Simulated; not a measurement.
# AlB2H4N: molecular dynamics, part 2 of 2

Aim: follow the molecule's vibrations and see whether its bonds hold. The start is relaxed first. Runs: 150 steps of 0.25 fs at constant energy, with velocities drawn for 300 K; 150 steps of 0.5 fs under a Nosé-Hoover thermostat at 500 K. SMILES of the start: N[B]1[BH][AlH]1.

RKS LDA/def2-SVP. Earlier steps stand in the parts before.

### 9 What the atoms did

The trajectory, every 11 steps (energies from step 0):

| time (fs) | T (K) | potential energy change (meV/atom) | conserved energy change (meV/atom) |
| --- | --- | --- | --- |
| 0.0 | 500 | 0.0 | 0.00 |
| 5.5 | 337 | 15.8 | 0.00 |
| 11.0 | 258 | 23.4 | -0.04 |
| 16.5 | 263 | 23.1 | 0.05 |
| 22.0 | 480 | 2.3 | -0.06 |
| 27.5 | 449 | 5.6 | -0.06 |
| 33.0 | 301 | 20.3 | 0.03 |
| 38.5 | 302 | 20.5 | -0.02 |
| 44.0 | 382 | 13.3 | -0.01 |
| 49.5 | 376 | 14.5 | 0.05 |
| 55.0 | 321 | 20.5 | 0.06 |
| 60.5 | 431 | 10.3 | -0.07 |
| 66.0 | 530 | 1.8 | -0.05 |
| 71.5 | 507 | 4.9 | -0.02 |
| 75.0 | 329 | 23.1 | 0.17 |

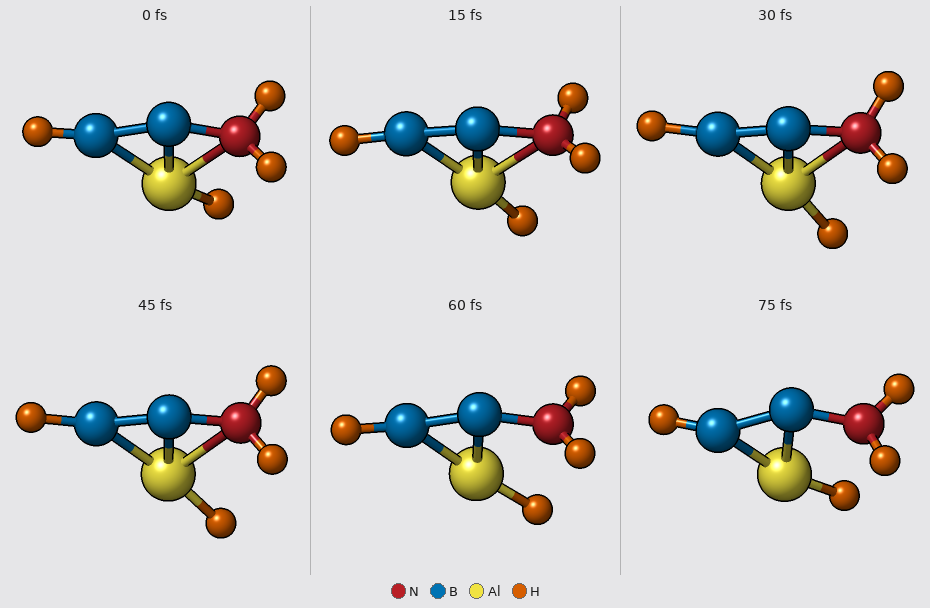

Six frames of the run, seen from a free direction. Sticks join atoms within a bonding distance in each frame.

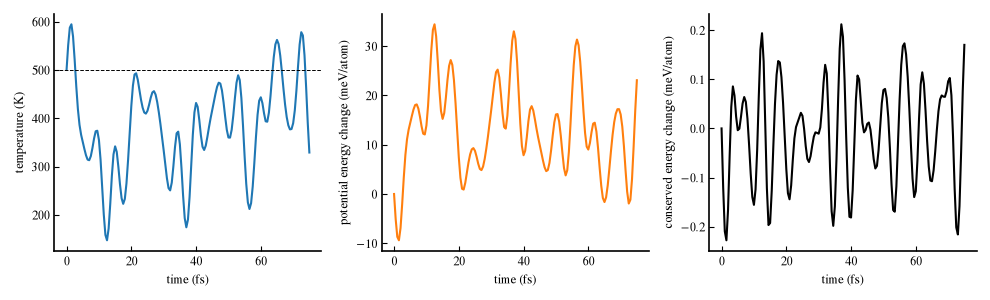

Traces against time; each panel has its own scale. The dashed line is the set temperature.

### 10 Frames from the trajectory

Extended XYZ, with forces in eV/Å:

```xyz
8
time_fs=9.5 T=374 dE=0.0966
N    -0.842    0.881   -0.279   -0.094    0.234   -0.382
B     0.618    0.655   -0.271   -0.499    0.629    0.202
B     1.681   -0.307    0.228   -0.314    0.298   -0.562
Al   -0.140   -1.120    0.290   -0.724   -0.843   -0.082
H    -1.380    1.261   -1.119    0.784   -0.835    0.937
H    -1.314    1.178    0.592    0.184    0.459   -0.278
H     2.709   -0.886    0.344    0.564   -0.064    0.247
H    -1.453   -1.963    0.686    0.099    0.122   -0.082
8
time_fs=19.0 T=313 dE=0.1469
N    -0.845    0.902   -0.260    0.029    0.014   -0.691
B     0.603    0.646   -0.304   -0.045    0.389    0.446
B     1.681   -0.290    0.223    1.420   -0.987    0.113
Al   -0.140   -1.129    0.297   -0.324   -0.408   -0.168
H    -1.359    1.181   -1.154    0.517   -0.452    1.325
H    -1.239    1.324    0.604    0.058    0.222   -0.667
H     2.751   -0.998    0.492   -1.427    1.273   -0.420
H    -1.397   -2.062    0.502   -0.229   -0.051    0.062
8
time_fs=28.0 T=434 dE=0.0570
N    -0.812    0.905   -0.231   -1.847    0.483   -2.036
B     0.596    0.657   -0.302    0.500   -0.015    0.197
B     1.677   -0.276    0.199    0.617   -0.387    0.464
Al   -0.151   -1.151    0.301   -0.276   -0.164    0.160
H    -1.423    0.980   -1.127    1.206   -0.187    1.308
H    -1.161    1.672    0.370    0.116   -0.355    0.360
H     2.744   -0.783    0.571   -0.472    0.348   -0.505
H    -1.438   -2.134    0.349    0.158    0.277    0.052
8
time_fs=37.5 T=190 dE=0.2517
N    -0.810    0.924   -0.230   -0.297   -0.662   -2.218
B     0.610    0.670   -0.283   -0.550   -0.129    0.107
B     1.683   -0.271    0.195   -2.215    0.324   -0.104
Al   -0.167   -1.177    0.309    0.892    0.648    0.210
H    -1.352    0.780   -1.151    0.630    0.902    1.523
H    -1.054    1.768    0.302   -0.625   -0.156    0.159
H     2.755   -0.520    0.397    2.488   -0.836    0.263
H    -1.461   -2.066    0.243   -0.323   -0.091    0.060
8
time_fs=47.0 T=474 dE=0.0371
N    -0.799    0.938   -0.270   -1.919    0.388   -1.731
B     0.587    0.679   -0.257    0.718   -0.408    0.408
B     1.703   -0.288    0.213   -0.709    0.282   -0.516
Al   -0.162   -1.188    0.321    0.346    0.107   -0.184
H    -1.387    0.998   -1.181    1.190   -0.290    1.304
H    -1.268    1.590    0.378    0.239   -0.090    0.322
H     2.905   -0.465    0.129   -0.245   -0.222    0.245
H    -1.597   -1.966    0.201    0.382    0.233    0.152
8
time_fs=56.0 T=226 dE=0.2397
N    -0.826    0.967   -0.314    0.868   -0.574   -1.563
B     0.587    0.669   -0.207   -1.153    0.711   -0.065
B     1.680   -0.293    0.205    1.943   -0.819   -0.790
Al   -0.143   -1.192    0.329    0.589    0.104   -0.392
H    -1.286    1.131   -1.273    0.526   -0.328    1.713
H    -1.324    1.278    0.507   -0.580    0.781    0.203
H     2.945   -0.599   -0.009   -1.878    0.363    0.758
H    -1.595   -1.787    0.270   -0.314   -0.237    0.134
8
time_fs=65.5 T=554 dE=-0.0054
N    -0.810    0.977   -0.332   -1.319    0.230   -1.726
B     0.542    0.691   -0.150    0.993    0.084    0.046
B     1.657   -0.312    0.147    0.271    0.008   -0.185
Al   -0.110   -1.198    0.325   -0.965   -0.574   -0.054
H    -1.280    1.163   -1.281    0.894   -0.475    1.266
H    -1.439    1.298    0.395   -0.188    0.451    0.558
H     2.777   -0.769    0.273   -0.163    0.258    0.096
H    -1.670   -1.698    0.459    0.477    0.019   -0.001
8
time_fs=75.0 T=329 dE=0.1847
N    -0.833    0.992   -0.339    0.497   -0.514   -2.264
B     0.545    0.725   -0.092    0.174   -0.387   -0.150
B     1.650   -0.332    0.084   -2.261    1.463   -0.621
Al   -0.098   -1.216    0.319   -0.287    0.183    0.187
H    -1.161    1.046   -1.360    0.357    0.155    1.610
H    -1.418    1.523    0.290   -0.496    0.328    0.523
H     2.570   -0.759    0.555    2.469   -0.886    0.711
H    -1.554   -1.673    0.665   -0.454   -0.342    0.004
```

Reading of run 2. Against a set 500 K the second half averages 410 K with a spread of 85 K; 12 meV/atom has gone into potential energy, and a thermostat that acts over some 100 fs has not made it up in 75 fs. The conserved energy strays from its start by at most 0.23 meV/atom, 0.6 % of the mean kinetic energy, which is good for a step of 0.5 fs. The bonds all hold.

### 11 What came out

What follows sums up all 2 parts.

```
                                     quantity                                    value
                      relaxation of the start                 15 moves, 0.410 eV lower
                                run 1: length                     150 steps of 0.25 fs
      run 1: temperature, first and last step                             300 and 79 K
              run 1: temperature, second half             mean 126 K, from 45 to 209 K
         run 1: potential energy, second half  +17 meV/atom from this run's first step
    run 1: largest change of the total energy                            0.04 meV/atom
                run 1: bonds formed or broken                                        0
                                run 2: length                      150 steps of 0.5 fs
      run 2: temperature, first and last step                            500 and 329 K
              run 2: temperature, second half            mean 410 K, from 190 to 578 K
         run 2: potential energy, second half  +12 meV/atom from this run's first step
run 2: largest change of the conserved energy                            0.23 meV/atom
                run 2: bonds formed or broken                                        0
```

What this shows: Mean temperatures of the second halves: 126 K, 410 K. No bond formed or broke in any run. Averages from a run of 75 fs with 8 atoms are rough. The nuclei move classically, without zero-point motion, which matters most for hydrogen.

Wall time of the runs with 8 atoms in the input: LDA/def2-SVP relaxation, 21 s; LDA/def2-SVP dynamics (2 runs), 2.5 to 2.6 min each. They ran on one thread of Arm Neoverse V1. Launch command: `dft run input.yaml --threads 1 --pin off --max-ram 2048MiB --backend cpu --events-out ev --progress --plain --runs-dir out`. This isn't a like-for-like benchmark. The hosts were shared, so the times are rough. The program was a development build.
